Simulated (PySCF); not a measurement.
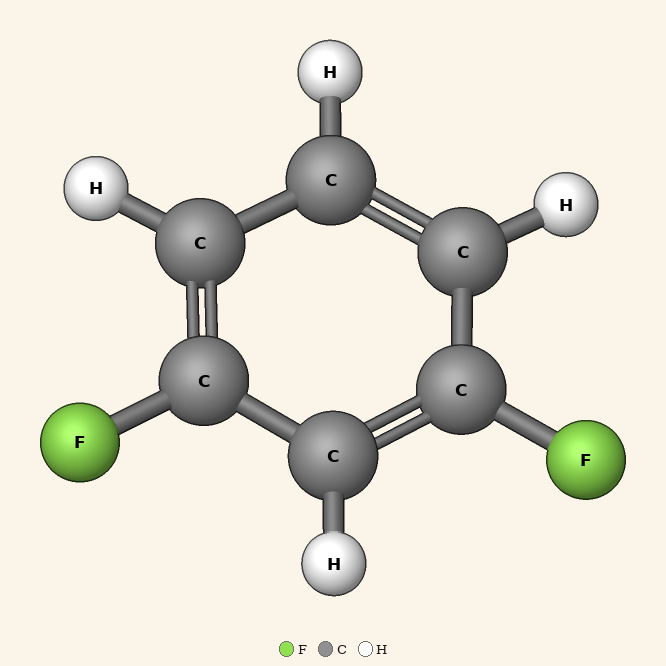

Rendered structure (ball-and-stick style). Multiple sticks mark multiple bonds (one Kekulé form).

The geometry was computed by an optimisation with PBE0-D3(BJ)/def2-SVP. No frequency run is at hand to confirm it as a minimum.

What does the picture show?

It has 12 atoms: 6 carbon, 4 hydrogen and 2 fluorine (C6H4F2). As SMILES it reads `Fc1cccc(F)c1`. Independent rings (smallest set): 1 of 6 members, 1 of them aromatic. Among its groups: C–F bond. This geometry has C2v symmetry. All atoms lie on one plane. Coordination: 6 C trigonal planar.

Timing: the PBE0-D3(BJ)/def2-SVP geometry optimisation behind this (12 atoms in its input) took 34 s of wall time on one thread (processor not recorded).
